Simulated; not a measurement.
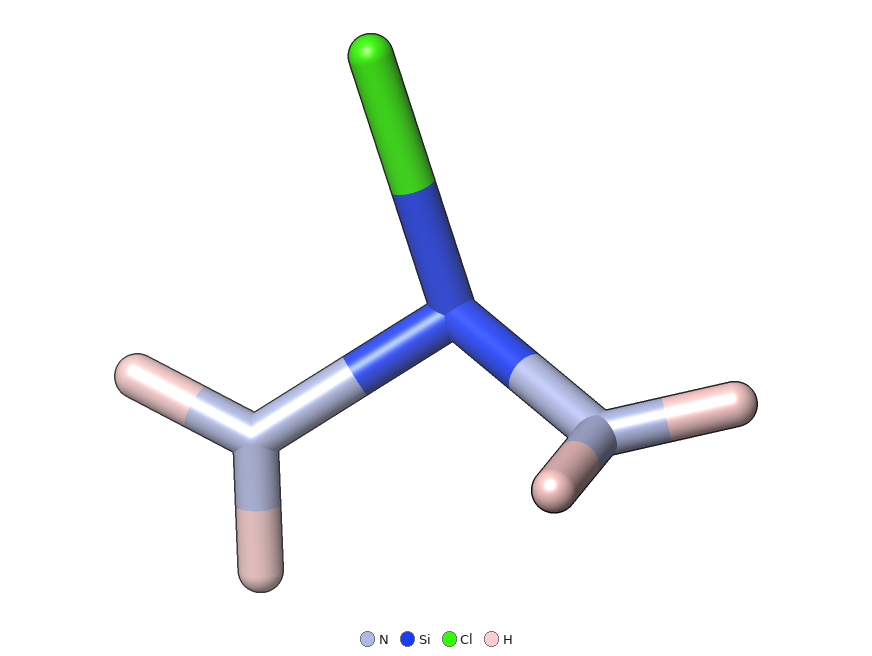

Starting geometry of the run.

Input file:

```yaml
crystal:
  periodic: [false, false, false]
  atoms:
    - {symbol: N, position_ang: [-0.420041, 1.280459, -0.237477]}
    - {symbol: Si, position_ang: [-0.619286, -0.407425, -0.036979]}
    - {symbol: N, position_ang: [0.759000, -0.946219, 0.807121]}
    - {symbol: Cl, position_ang: [-0.872622, -1.122063, -1.981516]}
    - {symbol: H, position_ang: [-0.936364, 1.763173, -0.955223]}
    - {symbol: H, position_ang: [-0.280403, 1.856141, 0.578251]}
    - {symbol: H, position_ang: [1.678284, -0.618601, 0.548011]}
    - {symbol: H, position_ang: [0.783531, -1.862667, 1.221812]}
basis:
  gaussian: {orbitals: def2-SVP}
magnetization: {spin_polarized: true, initial_magnetization: 1}
hamiltonian: {xc: {name: PBE}}
md: {timestep: 1 fs, n_steps: 20, ensemble: nvt_langevin, temperature: 500, initial_velocities: maxwell_boltzmann, friction: 0.01, seed: 630}
```

Command:

```sh
dft run in.yaml --threads 4 --pin off --events-out ev --progress --plain --max-ram 10444MiB
```

What the program printed (its end):

```
mean field -23425.37002458 eV, -860.8664701171 hartree, gradient 2.3e-5 eV, S^2 0.751735; 1 other end points of the search recorded, 0 dependent functions left out
the calculation of the forces begins
reference -23425.37005872 eV, -860.8664713720 hartree; 25, 24 occupied and 59, 60 virtual orbitals, 967 factors
md step    20: t =    20.00 fs  T =   326.4 K  F+E_penalty+E_count = -23425.37002458 eV  E_kin = 0.337494 eV  (34 SCF iters)
Total energy: -23425.37005872 eV, -860.8664713720 hartree
Atom 0 at    -0.398785     1.300618    -0.222873 Å, force    -0.625188    -0.315717     0.904086 eV/Å
Atom 1 at    -0.608640    -0.488618    -0.006448 Å, force    -0.131021     1.705895     0.190561 eV/Å
Atom 2 at     0.850235    -0.978056     0.789892 Å, force    -0.149825     0.075198     0.009886 eV/Å
Atom 3 at    -0.949276    -1.072803    -1.980885 Å, force     0.037877    -0.335755    -0.449396 eV/Å
Atom 4 at    -1.093689     1.722020    -0.861476 Å, force     0.136174    -0.118240     0.039420 eV/Å
Atom 5 at    -0.482686     1.829368     0.686447 Å, force     0.268937    -0.517400    -0.805579 eV/Å
Atom 6 at     1.673433    -1.162742     0.229353 Å, force     0.611460     0.156501    -0.462345 eV/Å
Atom 7 at     0.729375    -1.782147     1.385575 Å, force    -0.148413    -0.650483     0.573366 eV/Å
Dipole moment:     0.072779     0.032677     0.311644 e Å
```

Self-consistency was reached.

Run time: the run behind this (8 atoms in its input) took 15 s of wall time on 4 threads of Intel Xeon Platinum 8581C. The host was shared, and the program was a development build.
